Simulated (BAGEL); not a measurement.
# CF+ (SMILES [C+]F) at HF/3-21G (density fitting with cc-pvqz-jkfit)

Aim: the vertical ionisation energy of CF+ at HF/3-21G (density fitting with cc-pvqz-jkfit), from 2 runs. 

Program for the calculation: BAGEL 1.2.2.

2 further runs of the same task are left out: 2 set aside as unsound or not needed.

## 1. The structure to begin with

CF+ has 2 atoms, charge +1, and is taken as a singlet. SMILES: `[C+]F`. Geometry: relaxed at PBE0-D4/def2-TZVP.

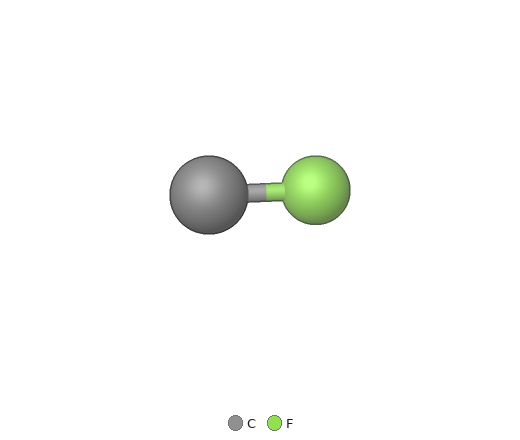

The structure, seen from a chosen angle (carbon grey, fluorine green).

## 2. A single-point energy at HF/3-21G (density fitting with cc-pvqz-jkfit)

File calc.json:

```json
{ "bagel" : [

{
  "title" : "molecule",
  "basis" : "3-21g",
  "df_basis" : "cc-pvqz-jkfit",
  "angstrom" : "true",
  "geometry" : [
    { "atom" : "C", "xyz" : [       0.492270,      -0.160830,       0.253170 ] },
    { "atom" : "F", "xyz" : [      -0.492270,       0.160830,      -0.253170 ] }
  ]
},

{ "title" : "hf", "charge" : 1 },

{ "title" : "print", "file" : "orbitals.molden", "orbitals" : "true" }

]}
```

Command:

```console
$ BAGEL_NUM_THREADS=1 BAGEL calc.json > calc.out
```

The log of the run:

```text
* using 1 threads per process

  ===============================================================
  ===============================================================

  *** Geometry ***

  { "atom" : "C", "xyz" : [      0.930255,     -0.303925,      0.478422 ] },
  { "atom" : "F", "xyz" : [     -0.930255,      0.303925,     -0.478422 ] },

  Number of auxiliary basis functions:      212

  Since a DF basis is specified, we compute 2- and 3-index integrals:
    o Being stored without compression. Storage requirement is 0.001 GB

  Number of basis functions:       18
  Number of electrons      :       15

    * METHOD: MOLECULE                             0.03

  *** RHF ***

  === Nuclear Repulsion ===
    24.7859488034

      * DIIS with orbital gradients will be used.

  === RHF iteration (3-21g) ===
      0       -136.01712438          0.04050383           0.00
      1       -136.05571630          0.03193885           0.00
      2       -136.07274441          0.00174789           0.00
      3       -136.07293445          0.00054768           0.00
      4       -136.07295772          0.00014078           0.00
      5       -136.07295895          0.00002322           0.00
      6       -136.07295898          0.00000204           0.00
      7       -136.07295898          0.00000054           0.00
      8       -136.07295898          0.00000017           0.00
      9       -136.07295898          0.00000001           0.00
     10       -136.07295898          0.00000000           0.00
    * SCF iteration converged.

    * Permanent dipole moment:
           (   -0.562630,     0.183817,    -0.289356) a.u.

    * METHOD: HF                                   0.04

    * METHOD: PRINT                                0.00

  ===============================================================
```

Wall time 0.52 s (1 thread of AMD EPYC 7R43 (Zen 3), shared host); peak memory 0.14 GiB.

## 3. Doublet [CF]2+ at the same level

File hf.json:

```json
{ "bagel": [

{
  "title": "molecule",
  "basis": "3-21g",
  "df_basis": "cc-pvqz-jkfit",
  "angstrom": "true",
  "geometry": [
    { "atom": "C", "xyz": [       0.492270,      -0.160830,       0.253170 ] },
    { "atom": "F", "xyz": [      -0.492270,       0.160830,      -0.253170 ] }
  ]
},

{
  "title": "uhf",
  "charge": 2,
  "nopen": 1
},

{
  "title": "print",
  "file": "orbitals.molden",
  "orbitals": "true"
}

]}
```

Command:

```console
$ BAGEL_NUM_THREADS=1 BAGEL hf.json > hf.out
```

The log of the run:

```text
* using 1 threads per process

  ===============================================================
  ===============================================================

  *** Geometry ***

  { "atom" : "C", "xyz" : [      0.930255,     -0.303925,      0.478422 ] },
  { "atom" : "F", "xyz" : [     -0.930255,      0.303925,     -0.478422 ] },

  Number of auxiliary basis functions:      212

  Since a DF basis is specified, we compute 2- and 3-index integrals:
    o Being stored without compression. Storage requirement is 0.001 GB

  Number of basis functions:       18
  Number of electrons      :       15

    * METHOD: MOLECULE                             0.04

  *** Open-shell HF ***

  === Nuclear Repulsion ===
    24.7859488034

      * DIIS with orbital gradients will be used.

  === UHF iteration (3-21g) ===
      0       -134.98546425          0.10456591           0.00
      1       -135.09460695          0.09629186           0.00
      2       -135.11046002          0.08113428           0.00
      3       -135.13853828          0.00467763           0.00
      4       -135.13970670          0.00193098           0.00
      5       -135.14022574          0.00080841           0.00
      6       -135.14052763          0.00038442           0.00
      7       -135.14060559          0.00017634           0.00
      8       -135.14061276          0.00002023           0.00
      9       -135.14061288          0.00001916           0.00
     10       -135.14061322          0.00000785           0.00
     11       -135.14061329          0.00000157           0.00
     12       -135.14061329          0.00000060           0.00
     13       -135.14061329          0.00000007           0.00
     14       -135.14061329          0.00000005           0.00
     15       -135.14061329          0.00000000           0.00
    * SCF iteration converged.

    * S^2 (UHF) is 0.7846

    * Permanent dipole moment:
           (   -1.725161,     0.563629,    -0.887235) a.u.

    * METHOD: UHF                                  0.07

    * METHOD: PRINT                                0.00

  ===============================================================
```

It took 0.73 s on 1 thread of AMD EPYC 7R43 (Zen 3), shared host; peak memory 0.14 GiB.

## 4. What came out

At HF/3-21G (density fitting with cc-pvqz-jkfit):

```
                                            quantity          value
                           singlet CF+: total energy  -136.07296 Eh
                            singlet CF+: HOMO energy      -26.70 eV
                            singlet CF+: LUMO energy       -7.98 eV
                          singlet CF+: HOMO–LUMO gap       18.73 eV
                        doublet [CF]2+: total energy  -135.14061 Eh
                                doublet [CF]2+: ⟨S²⟩          0.785
vertical ionisation energy (to the doublet dication)      25.370 eV
```

**Reading.** Removing an electron at fixed nuclei costs 25.37 eV (2448 kJ/mol). The negative HOMO energy of the first species, 26.70 eV, lies 1.33 eV above that difference.
